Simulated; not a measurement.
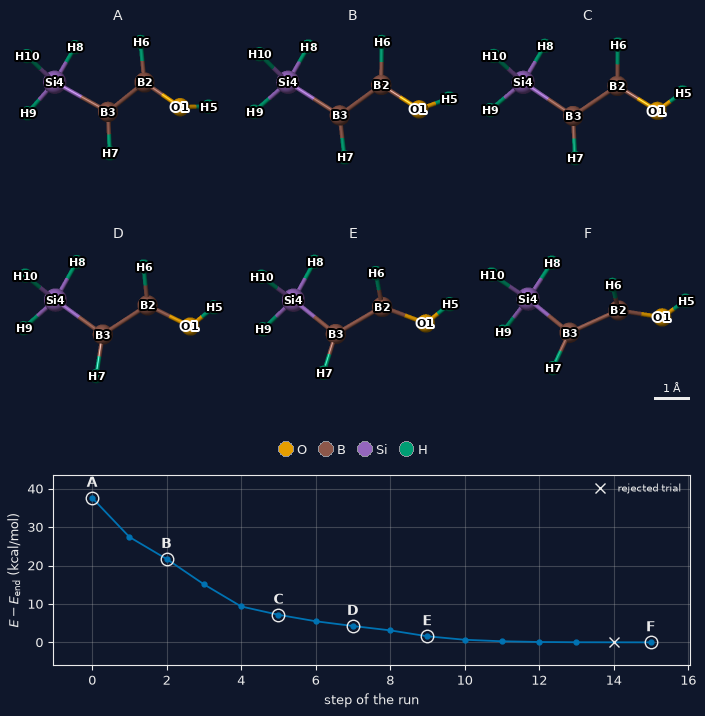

Frames of a relaxation of B2SiH6O (coarse preliminary run), marked on the history of the run. The picture is a ball-and-stick view, seen at a tilt.

The start comes from a force field.

These are results of an electronic-structure code, RKS PBE-D4/def2-SVP, not measurements.

Input file:
```yaml
crystal:
  periodic: [false, false, false]
  atoms:
    - {symbol: O, position_ang: [-1.034000, 2.088700, -1.250100]}
    - {symbol: B, position_ang: [-0.811900, 1.114000, -0.251300]}
    - {symbol: B, position_ang: [0.400900, 0.042700, -0.483300]}
    - {symbol: Si, position_ang: [0.877800, -1.292600, 0.875000]}
    - {symbol: H, position_ang: [-1.738700, 1.704600, -1.888000]}
    - {symbol: H, position_ang: [-1.464100, 1.086600, 0.730000]}
    - {symbol: H, position_ang: [1.120100, 0.093300, -1.443900]}
    - {symbol: H, position_ang: [-0.342900, -2.138300, 1.048900]}
    - {symbol: H, position_ang: [1.947100, -2.110100, 0.490600]}
    - {symbol: H, position_ang: [1.128800, -0.640300, 2.174900]}
basis:
  gaussian: {orbitals: def2-SVP}
hamiltonian: {xc: pbe, dispersion: d4}
relax: {f_tol: 0.03, max_steps: 200}
```

Run as
```bash
dft run in.yaml --threads 2 --pin off --events-out ev --progress --plain --max-ram 4352MiB
```

> Describe the path.

After 14 accepted moves (15 points after the start) the energy has fallen by 37.6 kcal/mol. The largest force component goes from 1.8 to 0.011 eV/Å. The line search rejected the trial step at point 14 of the run, counted from 0. O1 moves most after the best rigid fit: 1.21 Å. Largest moves by element: O 1.21 Å, H 1.15 Å, B 0.39 Å, Si 0.18 Å. Some distances before and after: Si4–H9 1.400 → 1.508 Å, B2–H6 1.179 → 1.238 Å, B3–Si4 1.964 → 2.022 Å, O1–H5 1.025 → 0.974 Å. Among the angles between lasting bonds that change: B3–Si4–H8 105.5° → 115.5°, O1–B2–B3 117.9° → 126.4°, B3–B2–H6 120.9° → 114.2°. Among other motions, groups turn about B2–B3 by about 90°, O1–B2 by about 90°, B3–Si4 by about 40°. Cost: 25 s on 2 threads of Arm Neoverse V1 (shared host). From step 0 to 2: H5 moves most (0.33 Å), energy −15.9 kcal/mol. From step 2 to 5: O1 moves most (0.43 Å), energy −14.5 kcal/mol. From step 5 to 7: H7 moves most (0.39 Å), energy −2.92 kcal/mol. From step 7 to 9: H6 moves most (0.34 Å), energy −2.68 kcal/mol. From step 9 to 15: H6 moves most (0.42 Å), energy −1.58 kcal/mol.

| step | E − E(0), kcal/mol | largest force component, eV/Å | note |
| --- | --- | --- | --- |
| 0 | 0.00 | 1.7591 |  |
| 1 | -10.18 | 1.3949 |  |
| 2 | -15.92 | 1.4875 |  |
| 3 | -22.50 | 1.4324 |  |
| 4 | -28.26 | 1.4949 |  |
| 5 | -30.43 | 0.6049 |  |
| 6 | -32.11 | 0.2681 |  |
| 7 | -33.35 | 0.4629 |  |
| 8 | -34.48 | 0.8131 |  |
| 9 | -36.02 | 0.3984 |  |
| 10 | -36.93 | 0.4101 |  |
| 11 | -37.32 | 0.1412 |  |
| 12 | -37.51 | 0.0791 |  |
| 13 | -37.57 | 0.0654 |  |
| 14 | -37.55 | 0.1535 | rejected |
| 15 | -37.60 | 0.0113 |  |
